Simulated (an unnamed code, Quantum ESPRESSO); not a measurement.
# Thickness dependence of 2H-MoSe2, part 6 of 8

Aim: screening, gap and ionisation potential of 2H-MoSe2 against the number of layers.

Quantum ESPRESSO 7.5; plane-wave DFT, PBEsol, GBRV ultrasoft pseudopotentials; geometry by the unnamed code with PAW datasets.

So far. Step 13 (Electrostatic potential, 2 layers): The slope in the vacuum is 0.100 eV/Å for an applied 0.10 V/Å, as it should be. Step 14 (Band structure, 2 layers: no field): Along this path the valence top lies at Γ and the conduction bottom between K and Γ.

### Step 16. Relaxation with the unnamed code, 3 layers

Level of this step: plane-wave DFT, PBE-D3(BJ), unnamed-code PAW (unnamed code).

System of this step: 2H-MoSe2, 3 layers, AA' stacking. The cell holds 9 atoms: 6 Se and 3 Mo. Its edges and angles: a = 3.320 Å, b = 3.320 Å, c = 34.193 Å, α = 90.0°, β = 90.0°, γ = 120.0°. It derives from MoSe2. Vacuum lies along c.

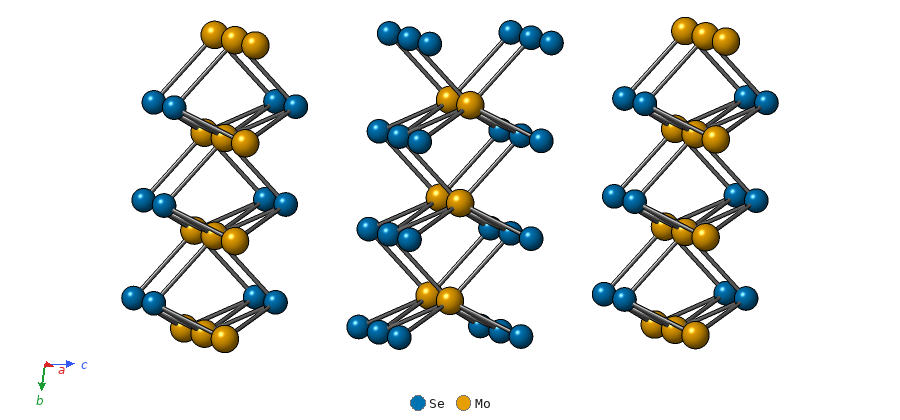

The cell of this step (selenium blue, molybdenum orange). Bonds to atoms that aren't drawn are left out. 2×3×1 cells are drawn. Some periodic images of atoms are drawn too.

Contents of input.yaml:

```yaml
crystal:
  lattice:
    - [3.32, 0.0, 0.0]
    - [-1.66, 2.8752043406, 0.0]
    - [0.0, 0.0, 34.1931910207]
  atoms:
    - { symbol: Se, position: [0.3333333333, 0.6666666667, 0.2485875037] }
    - { symbol: Mo, position: [0.0, 0.0, 0.3002215216] }
    - { symbol: Se, position: [0.3333333333, 0.6666666667, 0.3518555395] }
    - { symbol: Se, position: [0.0, 0.0, 0.4483659821] }
    - { symbol: Mo, position: [0.3333333333, 0.6666666667, 0.5] }
    - { symbol: Se, position: [0.0, 0.0, 0.5516340179] }
    - { symbol: Se, position: [0.3333333333, 0.6666666667, 0.6481444605] }
    - { symbol: Mo, position: [0.0, 0.0, 0.6997784784] }
    - { symbol: Se, position: [0.3333333333, 0.6666666667, 0.7514124963] }
kpoints:
  mp_grid: { grid: [12, 12, 1] }
hamiltonian:
  xc: pbe
  dispersion: d3bj
scf:
  occupations: { method: fermi_dirac, width: 0.05 }
  convergence: { dr2_threshold: 1.0e-08 }
efield:
  axis: 3
  dipole_correction: true
  ramp_position: 0.97
  ramp_width: 0.04
relax:
  f_tol: 0.01
  cell: { fix: [c, alpha, beta] }
output:
  write_potential: true
  write_density: true
  volumetric_format: npy
```

The run is started by

```console
$ dft run input.yaml --threads 4 --pin off --max-ram 16384MiB --backend cpu --events-out ev --progress --plain --runs-dir out
```

Numbers of over 12 decimals in the logs are rounded to 6 here.

The log of the run:

```text
[...]
Crystal: 9 atoms, lattice volume = 326.397 Å³
Basis set: ecut = 420 eV, 6475 PW (Γ), exchange–correlation on 48×48×480 points (8 copies of the dense FFT grid, shifted against one another)
Bands: 83, of which v1, the nominal top of the filled ones, is band 69 counted from 1 (68 counted from 0)
Symmetry: 6 space group operations
k-points: 19 of 144 (time reversal used)
[...]
SCF iter   1: F=—  HF=-47691.842945 eV  |F-HF|=—  |Δ(HF+E_count)|=         —  Δρ=4.38e-3  dr2=2.22e-1  ethr=1.77e-3  p=-0.000 e·Å  D=-1.07e-5 V/Å  ΔV_dip=0.00 eV  dr2_dipole=9.92e-9  V_vac-E_F(+/−)=4.32/4.32 eV  ⟨swp⟩=7.7  Hψ=6025  notcnv=0  defer=4
[...]
SCF iter  10: F=-47691.843735 eV  HF=-47691.843735 eV  |F-HF|=7.63e-9  |Δ(HF+E_count)|=   5.13e-8  Δρ=1.01e-6  dr2=7.37e-9  ethr=7.25e-12  p=0.000 e·Å  D=3.45e-6 V/Å  ΔV_dip=-0.00 eV  dr2_dipole=1.10e-11  V_vac-E_F(+/−)=4.65/4.65 eV  ⟨swp⟩=8.1  Hψ=10254  notcnv=0
SCF 1 converged in 10 iterations: F = -47691.843735 eV  dr2 = 7.37e-9
[...]
relax step   1: F+E_penalty+E_count = -47691.84373518 eV  Δ(F+E_penalty+E_count) = +0.000e0 eV  max|allowed force component| = 1.482e0 eV/Å  Δτ_max = 0.0000 Å  P = -5.347 GPa  Ω = 326.397 Å³  fix = [c, alpha, beta]  reactions: c -8.167 GPa  (10 SCF iters, accepted)
Crystal: 9 atoms, lattice volume = 316.271 Å³
Basis set: ecut = 420 eV, 6307 PW (Γ), exchange–correlation on 48×48×480 points (8 copies of the dense FFT grid, shifted against one another)
[...]
SCF iter  11: F=-47691.902175 eV  HF=-47691.902175 eV  |F-HF|=4.41e-9  |Δ(HF+E_count)|=   1.35e-8  Δρ=8.75e-7  dr2=3.52e-9  ethr=7.25e-12  p=-0.000 e·Å  D=-1.67e-6 V/Å  ΔV_dip=0.00 eV  dr2_dipole=9.74e-13  V_vac-E_F(+/−)=4.57/4.57 eV  ⟨swp⟩=9.2  Hψ=9632  notcnv=0
SCF 2 converged in 11 iterations: F = -47691.902175 eV  dr2 = 3.52e-9
[...]
relax step   2: F+E_penalty+E_count = -47691.90217474 eV  Δ(F+E_penalty+E_count) = -5.844e-2 eV  max|allowed force component| = 1.733e0 eV/Å  Δτ_max = 0.1946 Å  P = +4.587 GPa  Ω = 316.271 Å³  energy of the carried Pulay correction = +7.208e-4 eV  fix = [c, alpha, beta]  reactions: c +7.150 GPa  (11 SCF iters, accepted)
Crystal: 9 atoms, lattice volume = 316.520 Å³
[...]
SCF iter  11: F=-47692.359843 eV  HF=-47692.359843 eV  |F-HF|=2.67e-9  |Δ(HF+E_count)|=   4.90e-8  Δρ=1.08e-6  dr2=9.69e-9  ethr=7.25e-12  p=0.000 e·Å  D=1.81e-6 V/Å  ΔV_dip=-0.00 eV  dr2_dipole=9.68e-13  V_vac-E_F(+/−)=4.60/4.60 eV  ⟨swp⟩=7.3  Hψ=10551  notcnv=0
SCF 3 converged in 11 iterations: F = -47692.359843 eV  dr2 = 9.69e-9
relax step   3: F+E_penalty+E_count = -47692.35984330 eV  Δ(F+E_penalty+E_count) = -4.577e-1 eV  max|allowed force component| = 2.330e-1 eV/Å  Δτ_max = 0.1906 Å  P = -0.688 GPa  Ω = 316.520 Å³  energy of the carried Pulay correction = +7.028e-4 eV  fix = [c, alpha, beta]  reactions: c -1.792 GPa  (11 SCF iters, accepted)
[...]
relax step   4: F+E_penalty+E_count = -47692.40313533 eV  Δ(F+E_penalty+E_count) = -4.329e-2 eV  max|allowed force component| = 6.349e-2 eV/Å  Δτ_max = 0.1946 Å  P = -0.352 GPa  Ω = 318.205 Å³  energy of the carried Pulay correction = +5.814e-4 eV  fix = [c, alpha, beta]  reactions: c -0.746 GPa  (13 SCF iters, accepted)
[...]
relax step   5: F+E_penalty+E_count = -47692.41674122 eV  Δ(F+E_penalty+E_count) = -1.361e-2 eV  max|allowed force component| = 1.444e-2 eV/Å  Δτ_max = 0.1315 Å  P = -0.083 GPa  Ω = 318.230 Å³  energy of the carried Pulay correction = +5.796e-4 eV  fix = [c, alpha, beta]  reactions: c -0.201 GPa  (11 SCF iters, accepted)
[...]
relax step   6: F+E_penalty+E_count = -47692.41763373 eV  Δ(F+E_penalty+E_count) = -8.925e-4 eV  max|allowed force component| = 6.449e-3 eV/Å  Δτ_max = 0.0558 Å  P = +0.004 GPa  Ω = 318.370 Å³  energy of the carried Pulay correction = +5.695e-4 eV  fix = [c, alpha, beta]  reactions: c +0.018 GPa  (10 SCF iters, accepted)
[...]
relax step   7: F+E_penalty+E_count = -47692.41772035 eV  Δ(F+E_penalty+E_count) = -8.662e-5 eV  max|allowed force component| = 2.610e-3 eV/Å  Δτ_max = 0.0143 Å  P = -0.003 GPa  Ω = 318.342 Å³  energy of the carried Pulay correction = +5.715e-4 eV  fix = [c, alpha, beta]  reactions: c -0.009 GPa  (9 SCF iters, accepted)
[...]
SCF iter   5: F=-47692.417103 eV  HF=-47692.417103 eV  |F-HF|=4.95e-10  |Δ(HF+E_count)|=  8.08e-10  Δρ=2.84e-7  dr2=1.36e-10  ethr=7.25e-12  p=0.000 e·Å  D=1.16e-6 V/Å  ΔV_dip=-0.00 eV  dr2_dipole=3.92e-12  V_vac-E_F(+/−)=4.53/4.53 eV  ⟨swp⟩=7.0  Hψ=9096  notcnv=0
SCF 8 converged in 5 iterations: F = -47692.417103 eV  dr2 = 1.36e-10
relax step   8: F+E_penalty+E_count = -47692.41710253 eV  Δ(F+E_penalty+E_count) = +6.178e-4 eV  max|allowed force component| = 2.661e-3 eV/Å  Δτ_max = 0.0000 Å  P = -0.002 GPa  Ω = 318.342 Å³  fix = [c, alpha, beta]  reactions: c -0.007 GPa  stress off target by 9.94e-4 GPa on what of the cell is left free  SCF on the basis re-selected at this cell (its energy is not comparable with the rows above)  (5 SCF iters)
[...]
SCF converged after 5 iterations
Free energy (F): -47692.417103 eV
[...]
Internal energy: -47692.417099 eV  (E = F + TS)
E sigma→0 (E₀):  -47692.417101 eV
Entropy (-TS):   -0.000004 eV (-0.000 meV/atom)
Fermi energy:    5.368651 eV
Dipole field:    D = -0.000001 V/Å  (p = -0.000002 e·Å, saw-weighted, corrected)
Work function:   Φ+ = 4.5260 eV   Φ− = 4.5260 eV
[...]
--- Forces (eV/Å), atoms counted from 1 ---
  atom   1  Se     0.00000000     0.00000000    -0.00052318
  atom   2  Mo     0.00000000    -0.00000000     0.00039948
  atom   3  Se     0.00000000     0.00000000     0.00240270
  atom   4  Se    -0.00000000    -0.00000000    -0.00266102
  atom   5  Mo     0.00000000     0.00000000    -0.00068827
  atom   6  Se     0.00000000    -0.00000000    -0.00023785
  atom   7  Se     0.00000000     0.00000000     0.00086644
  atom   8  Mo     0.00000000    -0.00000000     0.00029985
  atom   9  Se     0.00000000     0.00000000     0.00014266
  max |Σ_I F_I| component: 7.98e-7 eV/Å
--- Stress (GPa, compression-positive) ---
        0.000994       0.000000      -0.000000
        0.000000       0.000994      -0.000000
       -0.000000      -0.000000      -0.007045
  P = ⅓ Tr σ = -0.0017 GPa (-0.017 kbar)
--- Band table (eV; the first three rows and the last of 19) ---
  k-point 0: bands = [... 65 lower, 3.5329, 4.0214, 4.7114, 4.9398, 7.4766, 7.4766, 7.5102, 7.5102, ... 10 higher]
  k-point 1: bands = [... 65 lower, 3.8463, 4.0420, 4.6521, 4.7912, 7.2631, 7.2635, 7.2709, 7.3400, ... 10 higher]
  k-point 2: bands = [... 65 lower, 3.8320, 3.9830, 4.2924, 4.3231, 6.6014, 6.7294, 6.8860, 6.9428, ... 10 higher]
  k-point 18: bands = [... 65 lower, 2.5364, 4.5079, 4.5968, 4.6805, 6.1693, 6.1783, 6.1815, 6.6949, ... 10 higher]
--- Relaxed structure (7 steps of the walk, 7 accepted, 1 SCFs on fresh bases) ---
[...]
cell:  # Å, volume = 318.3423 Å³
    - [3.278778, -1.525503191551373e-18, 0]
    - [-1.639389, 2.839505, 0]
    - [0, 0, 34.1931910207]
  atoms:
    - { symbol: Se, position: [0.333333, 0.666667, 0.264584] }
    - { symbol: Mo, position: [5.089787002713625e-18, -2.1701890401338522e-17, 0.313575] }
    - { symbol: Se, position: [0.333333, 0.666667, 0.362557] }
    - { symbol: Se, position: [1.0474200003604591e-18, -2.1701890401338506e-17, 0.451114] }
    - { symbol: Mo, position: [0.333333, 0.666667, 0.500058] }
[...]
- { symbol: Se, position: [0.333333, 0.666667, 0.637385] }
    - { symbol: Mo, position: [-5.111799544221255e-18, -2.1701890401338503e-17, 0.686367] }
    - { symbol: Se, position: [0.333333, 0.666667, 0.735359] }
```

The job ended after 2.2 min (4 threads of Arm Neoverse V1, shared host; peak memory 1.1 GiB; 8.5 min of CPU time).

The steps of the relaxation:

```
step  energy less that of the first step (eV)  largest force component (eV/Å)  pressure (GPa)  volume (Å³)
   1                                   0.0000                          1.4822           -5.35       326.40
   2                                  -0.0584                          1.7331            4.59       316.27
   3                                  -0.5161                          0.2330           -0.69       316.52
   4                                  -0.5594                          0.0635           -0.35       318.20
   5                                  -0.5730                          0.0144           -0.08       318.23
   6                                  -0.5739                          0.0064            0.00       318.37
   7                                  -0.5740                          0.0026            0.00       318.34
  8*                                  -0.5734                          0.0027            0.00       318.34
```

Relaxation steps marked * repeat the geometry before them on a plane-wave basis chosen anew for their cell, so energy and pressure can jump there.

Forces are held to the 6 operations that the run works with; a distortion that breaks them can't arise in this run.

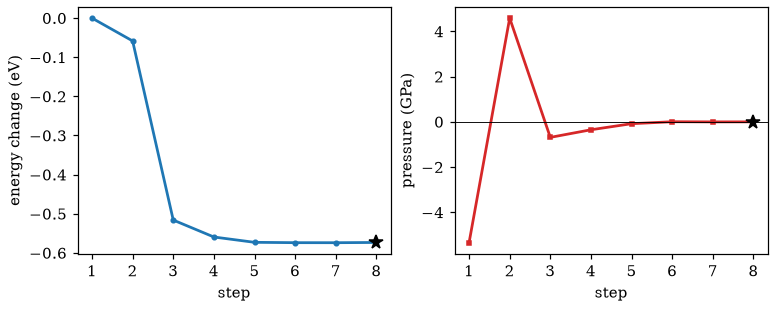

Energy and pressure along the relaxation. Stars mark steps on a basis chosen anew.

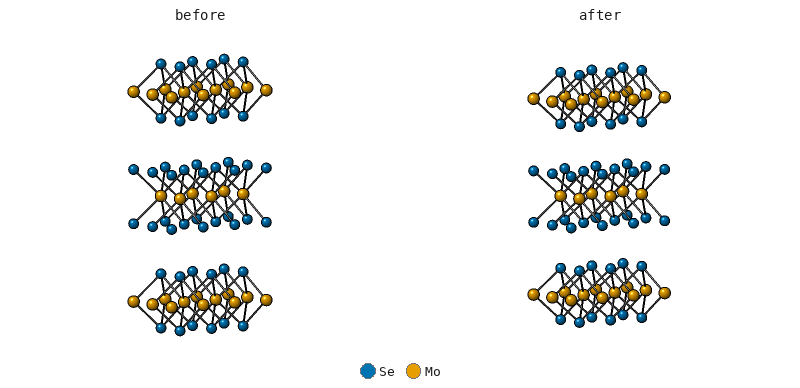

The structure before and after the relaxation, drawn at the same scale. Bonds to atoms that aren't drawn are left out.

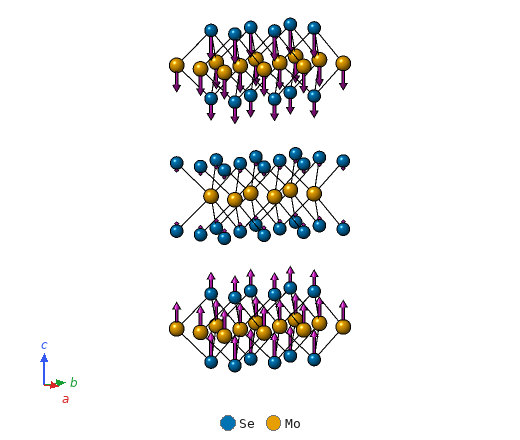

Displacements in the relaxation, exaggerated, measured against the changing cell; the longest in the cell stands for 0.55 Å. Bonds to atoms that aren't drawn are left out. 2×3×1 cells are drawn. Some periodic images of atoms are drawn too.

```
cell as run  before  after  change
      a (Å)   3.320  3.279  -1.2 %
      b (Å)   3.320  3.279  -1.2 %
```

The atoms that moved most (Å, along periodic axes as changes of fractional coordinates times the final cell, across vacuum about the mean position):

```
atom     dx     dy      dz  length
 Se9  0.000  0.000  -0.549   0.549
 Se1  0.000  0.000   0.547   0.547
 Mo8  0.000  0.000  -0.459   0.459
 Mo2  0.000  0.000   0.457   0.457
 Se7  0.000  0.000  -0.368   0.368
 Se3  0.000  0.000   0.366   0.366
 Se4  0.000  0.000   0.094   0.094
 Se6  0.000  0.000  -0.090   0.090
```

The relaxed structure:

```cif
data_structure
_symmetry_space_group_name_H-M 'P 1'
_symmetry_Int_Tables_number 1
_cell_length_a 3.2788
_cell_length_b 3.2788
_cell_length_c 34.1932
_cell_angle_alpha 90.000
_cell_angle_beta 90.000
_cell_angle_gamma 120.000
_cell_volume 318.34
loop_
_atom_site_label
_atom_site_type_symbol
_atom_site_fract_x
_atom_site_fract_y
_atom_site_fract_z
_atom_site_occupancy
Se1 Se 0.33333 0.66667 0.26458 1
Mo2 Mo 0.00000 0.00000 0.31358 1
Se3 Se 0.33333 0.66667 0.36256 1
Se4 Se 0.00000 0.00000 0.45111 1
Mo5 Mo 0.33333 0.66667 0.50006 1
Se6 Se 0.00000 0.00000 0.54900 1
Se7 Se 0.33333 0.66667 0.63739 1
Mo8 Mo 0.00000 0.00000 0.68637 1
Se9 Se 0.33333 0.66667 0.73536 1
```

Numbers from this step:

```
free energy                                                      : -47692.4171 eV
Fermi energy                                                     : 5.369 eV
gap by band count                                                : 0.9539 eV
dipole along the normal                                          : -1.68e-6 e·Å
vacuum level at the upper face over a Fermi level inside the gap : 4.526 eV
vacuum level at the lower face over a Fermi level inside the gap : 4.526 eV
```

### Step 17. Self-consistent run, 3 layers: no field

Level of this step: plane-wave DFT, PBEsol, GBRV ultrasoft pseudopotentials (Quantum ESPRESSO 7.5).

Contents of n3.f0.in:

```
&control
  prefix = 'n3.f0'
  outdir = './out'
  pseudo_dir = './pseudo'
  calculation = 'scf'
  tprnfor = .true.
  tefield = .true.
  dipfield = .true.
/
&system
  ibrav = 0
  nat = 9
  ntyp = 2
  ecutwfc = 40
  ecutrho = 200
  occupations = 'smearing'
  smearing = 'fd'
  degauss = 0.004
  edir = 3
  emaxpos = 0.97
  eopreg = 0.04
  eamp = 0.0
  nbnd = 43
/
&electrons
  conv_thr = 1e-09
  mixing_beta = 0.4
  electron_maxstep = 120
  mixing_mode = 'plain'
/
ATOMIC_SPECIES
  Se  78.9710  se_pbesol_v1.uspp.F.UPF
  Mo  95.9500  mo_pbesol_v1.uspp.F.UPF
CELL_PARAMETERS angstrom
  3.27877846639045 -0.00000000000000 -0.00000000000000
  -1.63938923319523 2.83950544527551 -0.00000000000000
  -0.00000000000000 -0.00000000000000 34.19319102070000
ATOMIC_POSITIONS crystal
  Se  0.333333333333 0.666666666667 0.264584212709
  Mo  0.000000000000 -0.000000000000 0.313575451266
  Se  0.333333333333 0.666666666667 0.362556581819
  Se  0.000000000000 -0.000000000000 0.451114068220
  Mo  0.333333333333 0.666666666667 0.500057752591
  Se  -0.000000000000 -0.000000000000 0.549001590633
  Se  0.333333333333 0.666666666667 0.637385036071
  Mo  -0.000000000000 -0.000000000000 0.686366795054
  Se  0.333333333333 0.666666666667 0.735358511637
K_POINTS automatic
  12 12 1 0 0 0
```

The run is started by

```console
$ OMP_NUM_THREADS=1 mpirun -n 4 pw.x -nk 4 -in n3.f0.in > n3.f0.out
```

The log of the run:

```text
[banner, memory and clock lines left out]
Program PWSCF v.7.5 starts
[...]
number of electrons       =        78.00
     number of Kohn-Sham states=           43
     kinetic-energy cutoff     =      40.0000  Ry
     charge density cutoff     =     200.0000  Ry
[...]
number of k points=    74  Fermi-Dirac smearing, width (Ry)=  0.0040
[...]
Dense  grid:   102255 G-vectors     FFT dimensions: (  27,  27, 300)
[...]
negative rho (up, down):  3.443E-03 0.000E+00
[...]
Starting wfcs are   63 randomized atomic wfcs
[...]
negative rho (up, down):  3.411E-03 0.000E+00
[...]
estimated scf accuracy    <       0.64823869 Ry
[...]
negative rho (up, down):  3.437E-03 0.000E+00
[...]
estimated scf accuracy    <       1.29850968 Ry
[...]
negative rho (up, down):  3.618E-03 0.000E+00
[...]
estimated scf accuracy    <       0.04509925 Ry
[...]
negative rho (up, down):  3.656E-03 0.000E+00
[...]
estimated scf accuracy    <       0.29871848 Ry
[...]
negative rho (up, down):  3.601E-03 0.000E+00
[...]
estimated scf accuracy    <       0.08439008 Ry
[...]
negative rho (up, down):  3.510E-03 0.000E+00
[...]
estimated scf accuracy    <       0.01691070 Ry
[...]
negative rho (up, down):  3.545E-03 0.000E+00
[...]
estimated scf accuracy    <       0.03191757 Ry
[...]
negative rho (up, down):  3.548E-03 0.000E+00
[...]
estimated scf accuracy    <       0.00469626 Ry
[...]
negative rho (up, down):  3.556E-03 0.000E+00
[...]
estimated scf accuracy    <       0.00156961 Ry
[...]
negative rho (up, down):  3.565E-03 0.000E+00
[...]
estimated scf accuracy    <       0.00005153 Ry
[...]
negative rho (up, down):  3.561E-03 0.000E+00
[...]
estimated scf accuracy    <       0.00047761 Ry
[...]
negative rho (up, down):  3.560E-03 0.000E+00
[...]
estimated scf accuracy    <       0.00005233 Ry
[...]
negative rho (up, down):  3.559E-03 0.000E+00
[...]
estimated scf accuracy    <       0.00001795 Ry
[...]
negative rho (up, down):  3.558E-03 0.000E+00
[...]
estimated scf accuracy    <       0.00000087 Ry
[...]
negative rho (up, down):  3.558E-03 0.000E+00
[...]
estimated scf accuracy    <       0.00000091 Ry
[...]
negative rho (up, down):  3.558E-03 0.000E+00
[...]
estimated scf accuracy    <       0.00000075 Ry
[...]
negative rho (up, down):  3.558E-03 0.000E+00
[...]
estimated scf accuracy    <       0.00000051 Ry
[...]
negative rho (up, down):  3.558E-03 0.000E+00
[...]
estimated scf accuracy    <       0.00000002 Ry
[...]
negative rho (up, down):  3.558E-03 0.000E+00
[...]
estimated scf accuracy    <       0.00000006 Ry
[...]
negative rho (up, down):  3.558E-03 0.000E+00
[...]
estimated scf accuracy    <       0.00000003 Ry
[...]
negative rho (up, down):  3.558E-03 0.000E+00
[...]
estimated scf accuracy    <          2.4E-09 Ry
[...]
negative rho (up, down):  3.558E-03 0.000E+00
[...]
Total length         62.0311 bohr
[...]
estimated scf accuracy    <          1.0E-09 Ry
[...]
negative rho (up, down):  3.558E-03 0.000E+00
[...]
Computed dipole along edir(3) :
        Dipole                0.0000 Ry au,          0.0000 Debye
        Dipole field          0.0000 Ry au,
        Potential amp.       -0.0000 Ry
        Total length         62.0311 bohr
[...]
the Fermi energy is     4.2189 ev
!    total energy              =    -678.31340985 Ry
     estimated scf accuracy    <          3.5E-10 Ry
     smearing contrib. (-TS)   =      -0.00000091 Ry
     internal energy E=F+TS    =    -678.31340894 Ry
[...]
one-electron contribution =   -5436.63465471 Ry
     hartree contribution      =    2732.78823373 Ry
     xc contribution           =    -234.36857099 Ry
     ewald contribution        =    2259.90158303 Ry
     electric field correction =       0.00000000 Ry
     convergence has been achieved in  23 iterations
     negative rho (up, down):  3.558E-03 0.000E+00
[...]
Total force =     0.026288     Total SCF correction =     0.000043
[...]
```

Numbers from this step:

```
free energy                          : -9228.9241 eV
Fermi energy                         : 4.219 eV
dipole along the normal              : 0 e·Å
valence top, on the run's zero       : 3.810 eV
conduction bottom, on the run's zero : 4.731 eV
gap by band count                    : 0.9208 eV
```

### Step 18. Electrostatic potential, 3 layers

Contents of n3.f0.pot.in:

```
&inputpp
  prefix = 'n3.f0'
  outdir = './out'
  filplot = 'n3.f0.pot.dat'
  plot_num = 11
/
```

The run is started by

```console
$ OMP_NUM_THREADS=1 mpirun -n 4 pp.x -in n3.f0.pot.in > n3.f0.pot.out
```

This step gave:

| Property | Result |
| --- | --- |
| slope of the potential above | 4.30e-5 eV/Å |
| upper vacuum line continued to the top atoms, over the valence top | 5.011 eV |
| slope of the potential below | -2.99e-5 eV/Å |
| lower vacuum line continued to the bottom atoms, over the valence top | 5.012 eV |
| vacuum level at the upper face over the valence top of the mesh | 5.012 eV |
| vacuum level at the lower face over the valence top of the mesh | 5.012 eV |

(Part 6 of 8 ends here.)

[Logs are printed without paths, hosts, clocks, repeated set-up lines and the standing remarks that a program may print on its own settings, such as how far it seeks lower states.]

[Hosts, paths, dates, database ids (printed as entryN), source tags and the programs' standing remarks are cut or masked in the printed files.]

[Maps of the electrostatic potential energy from the unnamed code leave out the sawtooth potential of an applied field or a dipole correction, so their vacuum need not be flat; planar profiles and work functions include it.]
